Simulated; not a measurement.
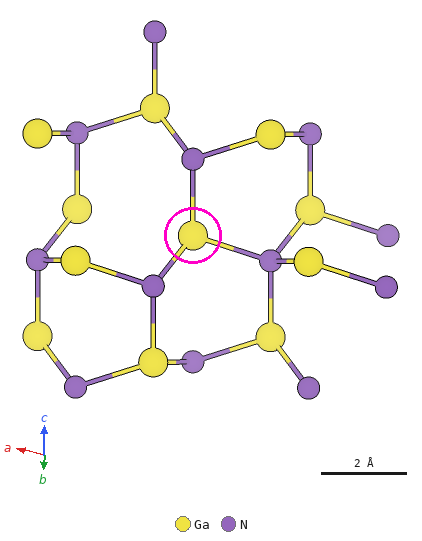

Perfect GaN. The picture is a ball-and-stick view of the atoms within 5.4 Å of one point, in a slice 3.4 Å thick across the line of sight, seen from a free direction.

Theory: DFT, HSE06, PAW, plane waves. (plane-wave cutoff 420 eV; k-point mesh 1 × 1 × 1; mesh shifted by (0.25, 0.25, 0.25); no spin polarisation) Fermi-Dirac smearing of 0.01 eV. A uniform background neutralises the charged cell. The axes drawn are those of the host's conventional cell.

A gallium atom is replaced by zinc at the ringed place, in charge state −1. The supercell has 96 sites, and the atoms are relaxed at the host's cell.

Q: How do the neighbours respond?

A: In the host the Ga atom has 4 N at 1.95 Å; the Zn atom ends with 4 N at 2.02 to 2.03 Å. Of the host's atoms, a nitrogen atom moves furthest from its site, by 0.08 Å.

The relaxed defect, seen from the same direction:

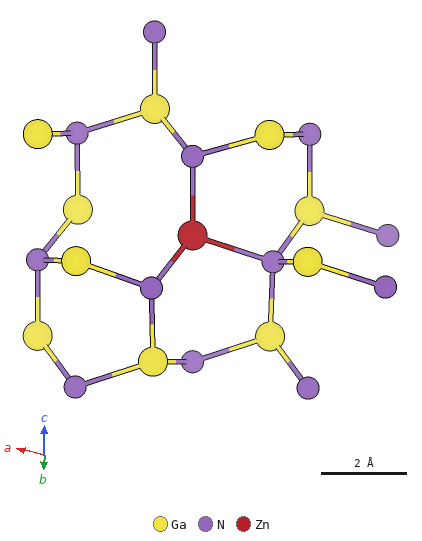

Limits of the set-up: the cell is charged, on a uniform background, and energies carry no finite-size correction.

Cost: the HSE06 relaxation behind this (96 atoms in its input) needed 72 s of wall time on one NVIDIA GB300 GPU, with 8 threads of Arm Neoverse V2. Command: `dft run in.yaml --threads 8 --pin off --max-ram 118750MiB --runs-dir r --events-out ev --progress --plain --backend cuda --devices 0,`. The machine was shared with other jobs. The program was a development build.
